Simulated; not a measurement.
## Run report: YC3, single-point calculation

The run: single-point calculation of YC3 (P4/mmm, 4 atoms in the cell). Method and program: DFT PBE, scalar-relativistic, plane waves, PAW, no spin polarisation.

The structure was made by swapping elements on the sites of another compound; it need not be a known phase. It belongs to a series of runs on one base structure; here: Cu3Pd type (P4/mmm, No. 123). Figures and captions count atoms from 1; the log counts them from 0 in places.

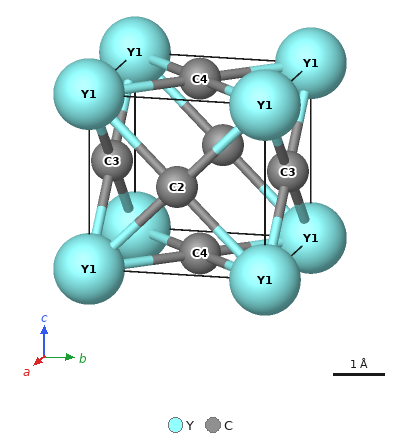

The structure as given in the input (ball-and-stick view of the cell of the calculation, seen slightly off an axis; atoms are numbered from 1 in the order of the input).

### Summary

```json
{"quantity": "outcome", "value": "converged"}
{"quantity": "space group (tolerance 0.01 Å)", "value": "P4/mmm (123)"}
{"quantity": "electrons treated", "value": "23"}
{"quantity": "free energy", "value": "−4593.0429 eV"}
{"quantity": "Fermi energy", "value": "10.192 eV"}
{"quantity": "gap on the k-point mesh", "value": "none (metallic)"}
{"quantity": "pressure", "value": "−7.91 GPa"}
{"quantity": "largest force (length of the vector)", "value": "under 0.001 eV/Å"}
{"quantity": "hardware", "value": "1 thread of Arm Neoverse V1, 24 GiB of memory available, shared host"}
{"quantity": "wall time", "value": "1.9 s"}
{"quantity": "peak memory", "value": "0.31 GiB"}
```

### Remarks

The cell is under a tension of 7.9 GPa at this level, so it is not at its equilibrium volume.

### The input
```yaml
crystal:
  lattice:
    - [3.6276438801, 0.0, 0.0]
    - [0.0, 3.6276438801, 0.0]
    - [0.0, 0.0, 3.5903567642]
  atoms:
    - { symbol: "Y", position: [0.0, 0.0, 0.0] }
    - { symbol: C, position: [0.0, 0.5, 0.5] }
    - { symbol: C, position: [0.5, 0.0, 0.5] }
    - { symbol: C, position: [0.5, 0.5, 0.0] }
basis:
  ecutwfc: 420
kpoints:
  mp_grid: { grid: [6, 6, 6] }
hamiltonian:
  xc: pbe
scf:
  occupations: { method: gaussian, width: 0.1 }
  lower_state_search: "off"
output:
  forces: true
  stress: true
  eigenvalues: true
```

Run as:
```bash
dft run input.yaml --threads 1 --pin off --max-ram 2560MiB --backend cpu --events-out ev --progress --plain --runs-dir out
```

### Output
```
Engine: dft, aarch64-unknown-linux-gnu
Pseudopotentials: kind: paw
Pseudopotential: Y, paw, valence charge 11, recommended cutoff 420 eV (normal), Y.paw
Pseudopotential: C, paw, valence charge 4, recommended cutoff 420 eV (normal), C.paw
Functional definition: PBE
  parameter kappa = 0.804
  parameter beta = 0.06672455060314922
  exchange = pbe_x(kappa = kappa, mu = beta*pi^2/3)
  correlation = pbe_c(beta = beta)
Crystal: 4 atoms, lattice volume = 47.248 Å³
Basis set: ecut = 420 eV, 923 PW (Γ), exchange–correlation on 50×50×48 points (8 copies of the dense FFT grid, shifted against one another)
Bands: 16, of which v1, the nominal top of the filled ones, is band 12 counted from 1 (11 counted from 0)
Symmetry: 16 space group operations
Space group: P4/mmm (ITA 123), of the structure as read, at distance tolerance 3.6e-5 Å
k-points: 40 of 216
Non-local potential: Y, projectors of the file, l = 0: 3, l = 1: 2, l = 2: 2, l = 3: 1
Non-local potential: C, projectors of the file, l = 0: 2, l = 1: 2, l = 2: 1
PAW form: soft (Blöchl's): semilocal exchange-correlation on the pseudo side does not see the compensation charge
PAW one-centre angular grid: Y, 590 points (default); XC on 64 Gauss nodes
PAW one-centre angular grid: C, 110 points (default); XC on 64 Gauss nodes
Initial density: superposition of atomic densities (neutral atoms: chi_scale 0, normalization atom), corrected by the library's trained network
Initial wavefunctions: pseudopotential atomic-orbital guess
Functional: x = pbe(κ = 0.804, μ = 0.2195149727645171), c = pbe(β = 0.06672455060314922)
SCF iter   1: F=—  HF=-4593.045236 eV  |F-HF|=—  |Δ(HF+E_count)|=         —  Δρ=1.59e-3  dr2=7.38e-4  ethr=1.77e-3  ⟨swp⟩=5.5  Hψ=2899  notcnv=0
preconditioner: auto → none  [metal: Δε(μ)=0.047 eV  Ē_g=11.680 eV  σ=0.100 eV  W_gap=0.25  n_scr=6 (ndim 8)  ℏωp=24.8 eV  f_vac=0.000  D(μ)=2.24/eV (n_scr^D=18)  sad-step TF]
SCF iter   2: F=—  HF=-4593.042495 eV  |F-HF|=—  |Δ(HF+E_count)|=   2.74e-3  Δρ=1.05e-3  dr2=3.77e-4  ethr=3.21e-6  ⟨swp⟩=2.1  Hψ=1314  notcnv=0
SCF iter   3: F=—  HF=-4593.042899 eV  |F-HF|=—  |Δ(HF+E_count)|=   4.04e-4  Δρ=4.96e-4  dr2=1.44e-4  ethr=1.64e-6  ⟨swp⟩=2.0  Hψ=1088  notcnv=0
SCF iter   4: F=—  HF=-4593.042848 eV  |F-HF|=—  |Δ(HF+E_count)|=   5.12e-5  Δρ=1.97e-4  dr2=1.47e-5  ethr=6.25e-7  ⟨swp⟩=2.4  Hψ=1026  notcnv=0
SCF iter   5: F=—  HF=-4593.042859 eV  |F-HF|=—  |Δ(HF+E_count)|=   1.11e-5  Δρ=4.75e-5  dr2=1.02e-6  ethr=6.37e-8  ⟨swp⟩=2.0  Hψ=1064  notcnv=0
SCF iter   6: F=—  HF=-4593.042859 eV  |F-HF|=—  |Δ(HF+E_count)|=   1.06e-7  Δρ=1.66e-5  dr2=1.12e-7  ethr=4.44e-9  ⟨swp⟩=2.0  Hψ=930  notcnv=0
SCF iter   7: F=-4593.042859 eV  HF=-4593.042859 eV  |F-HF|=5.68e-10  |Δ(HF+E_count)|=   2.27e-8  Δρ=2.19e-6  dr2=1.31e-9  ethr=4.35e-10  ⟨swp⟩=4.6  Hψ=2185  notcnv=0
SCF 1 converged in 7 iterations: F = -4593.042859 eV  dr2 = 1.31e-9
  greatest PAW one-centre occupation: 0.993 electrons in one spin orbital (limit 2), on the Y atom at site 0 (counted from 0), in its partial waves of l = 0
SCF converged after 7 iterations
Free energy (F): -4593.042859 eV
Harris-Foulkes:  -4593.042859 eV  (|F-HF|=5.68e-10)
Internal energy: -4593.031667 eV  (E = F + TS)
E sigma→0 (E₀):  -4593.037263 eV
Entropy (-TS):   -0.011192 eV (-2.798 meV/atom)
Fermi energy:    10.191729 eV
--- Per-component energies (eV) ---
  E_band       = -47.582663
  E_kinetic    = 541.216320
  E_local      = -645.630210  (includes V_loc(G=0)·N_el)
  E_nonlocal   = 133.755608
  E_hartree    = 180.011563
  E_xc         = -311.747045
  E_vxc        = -370.090477  (∫ρ·V_xc dr)
  E_paw        = -3118.046250  (= ΣΔE_a)
  E_vpaw       = -66.856362  (= ΣTr[D̂ρ^β])
  E_aug_tail   = 0.000012  (compensation charges beyond the density's cutoff)
  E_ewald      = -1372.591665
  E_smearing   = -0.011192  (= −TS)
  E_closure    = 0.000000  (closes the sum)
  Σ components = -4593.042859   (vs F -4593.042859, Δ=0.00e0)
--- Forces (eV/Å), atoms counted from 1 ---
  atom   1  Y      0.00000000     0.00000000     0.00000000
  atom   2  C      0.00000000     0.00000000     0.00000000
  atom   3  C      0.00000000    -0.00000000     0.00000000
  atom   4  C      0.00000000    -0.00000000     0.00000000
  max |Σ_I F_I| component: 4.44e-30 eV/Å
--- Stress (GPa, compression-positive) ---
       -8.239268       0.000000       0.000000
        0.000000      -8.239268       0.000000
        0.000000       0.000000      -7.243084
  P = ⅓ Tr σ = -7.9072 GPa (-79.072 kbar)
--- Band table (eV; the first three rows and the last of 40) ---
  k-point 0: bands = ["-30.4868", "-10.5328", "-10.5328", "-10.5147", "-2.7985", "2.8899", "3.0172", "7.4149", "7.4149", "7.4967", "11.1015", "11.1015", "11.1031", "14.1219", "14.1219", "14.1279"]
  k-point 1: bands = ["-30.4796", "-10.6614", "-10.5168", "-10.5168", "-2.4440", "2.4906", "3.0525", "7.3634", "7.3634", "7.9469", "9.9851", "10.5815", "10.5815", "13.5538", "13.8047", "13.8047"]
  k-point 2: bands = ["-30.4651", "-10.9354", "-10.4845", "-10.4845", "-1.5121", "1.2482", "3.4470", "7.1729", "7.1729", "8.4808", "9.1283", "10.1402", "10.1402", "12.3957", "13.1457", "13.1457"]
  k-point 39: bands = ["-30.4086", "-10.8362", "-10.8165", "-10.8165", "0.8664", "0.8664", "0.8969", "5.0133", "7.3418", "7.3418", "7.4252", "13.6287", "13.7376", "13.7376", "14.2979", "14.4096"]
```

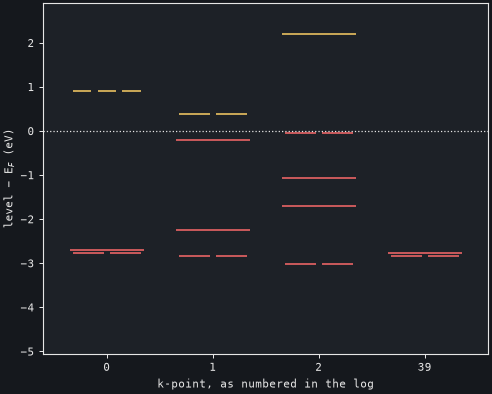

Kohn–Sham levels near the Fermi level (dotted) at the few k-points that the log prints; levels within 0.02 eV of each other stand side by side. The system is metallic on the full mesh.
